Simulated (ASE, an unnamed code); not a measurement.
# Settings and their price: twisted 1T-TiS2 bilayer, 13.17° (114 atoms)

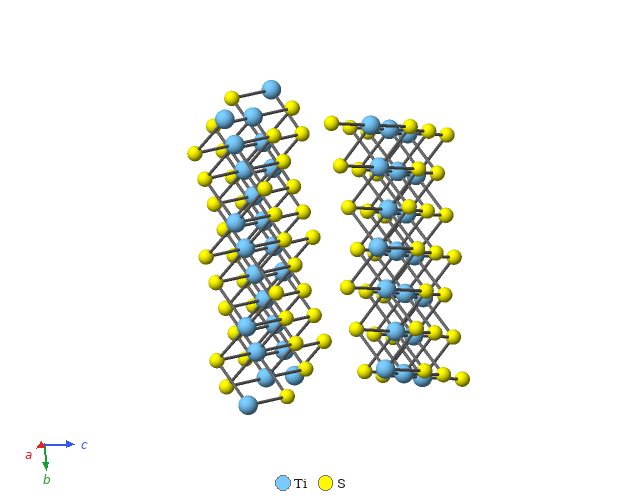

The cell (titanium blue, sulfur yellow). Some periodic images of atoms are drawn too.

The cell holds 114 atoms: 38 Ti and 76 S. Cell: a = 14.864 Å, b = 14.864 Å, c = 20.860 Å, α = 90.0°, β = 90.0°, γ = 120.0°. It derives from TiS2 (1T-TiS2). 1T-TiS2 (a = 3.41 Å) under 1T-TiS2 (a = 3.41 Å), bilayer, commensurate cell of 19 unit cells a layer, twist 13.17 deg; facing planes 3.14 Å apart; 12 Å of vacuum; layers as built, displaced by a Gaussian of 0.01 Å. Regions: layer 1, 57 atoms (19 Ti and 38 S); layer 2, 57 atoms (19 Ti and 38 S). Vacuum lies along c.

Geometry: as in the input.

Reference run: Kohn-Sham DFT, PBE+D4, PAW (set soft_2), plane waves (unnamed code), cutoff 420 eV, Γ point, gaussian smearing of 0.025 eV.

| Property | Result |
| --- | --- |
| r.m.s. force component | 0.1377 eV/Å |
| SCF cycles | 12 |
| time | 24 s on 16 threads of Arm Neoverse V2, shared host |

Q: Estimate how much each variant changes the results, and its time and memory.
- band solver Davidson
- double precision throughout
- exchange-correlation on the plain grid
- looser SCF threshold
- tighter SCF threshold
- more empty bands
- Anderson mixing
- direct minimisation
- support functions low
- support functions medium
- support functions high
- support functions, mixed precision
- support functions, no search for missed states
- memory capped at 4.6 GiB

Differences are against the plane-wave reference (Kohn-Sham DFT, PBE+D4, PAW (set soft_2), plane waves), whose r.m.s. force component is 0.138 eV/Å. Energies are set beside the reference only for runs with its functional, potentials and electron count. Times are for 16 threads of Arm Neoverse V2, shared host.

```csv
run,"Δ force, r.m.s. (meV/Å)",share of r.m.s. force (%),Δ energy (meV/atom),cycles,time,host memory (GiB)
reference,-,-,-,12,24 s,5.7
band solver Davidson,0.012,0.0091,0,14,58 s,6.3
double precision throughout,0,1.0e-4,0,12,49 s,4.6
exchange-correlation on the plain grid,0.335,0.243,-0.0029,12,21 s,5.4
looser SCF threshold,0.288,0.209,2.0e-4,7,15 s,5.7
tighter SCF threshold,0.008,0.0058,0,15,25 s,5.7
more empty bands,0.015,0.0108,0,13,23 s,6.4
Anderson mixing,0.008,0.0058,0,13,21 s,5.7
direct minimisation,0.009,0.0064,0,8,2.7 min,7.1
support functions low,0.487,0.354,-0.652,15,63 s,6.3
support functions medium,0.463,0.336,-0.653,16,70 s,6.5
support functions high,0.356,0.259,-0.794,27,5.6 min,13
"support functions, mixed precision",0.463,0.336,-0.653,16,74 s,5.8
"support functions, no search for missed states",0.463,0.336,-0.653,16,73 s,6.0
memory capped at 4.6 GiB,0.004,0.0032,0,12,32 s,3.8
```

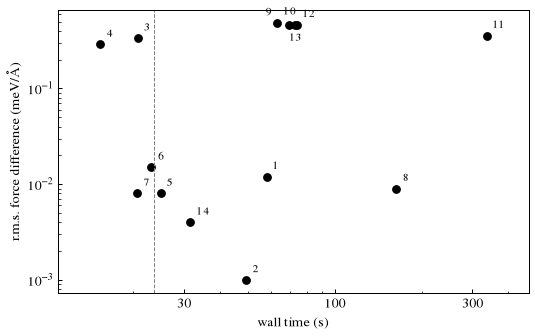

Force difference from the reference against wall time; the dashed line marks the reference's time. Points: 1 band solver Davidson; 2 double precision throughout; 3 exchange-correlation on the plain grid; 4 looser SCF threshold; 5 tighter SCF threshold; 6 more empty bands; 7 Anderson mixing; 8 direct minimisation; 9 support functions low; 10 support functions medium; 11 support functions high; 12 support functions, mixed precision; 13 support functions, no search for missed states; 14 memory capped at 4.6 GiB.

Double precision throughout had no effect here: forces stay within 0.002 meV/Å and the energy within 0.002 meV/atom. Among numerical settings that move the forces the force difference runs from 0.008 meV/Å (tighter SCF threshold) to 0.49 meV/Å (support functions low). At 114 atoms the fastest of the runs at a preset level, support functions low, takes 2.7 times the time of plane waves, in 15 SCF cycles against 12. Differences between support functions and plane waves include what basis error the plane-wave run still has. The main run has no spin polarisation, so moments on Ti can't form in it, and no Hubbard term.

[Logs are printed without paths, hosts, clocks, repeated set-up lines and the standing remarks that a program may print on its own settings, such as how far it seeks lower states.]

[Hosts, paths, dates, database ids (printed as entryN), source tags and the programs' standing remarks are cut or masked in the printed files.]
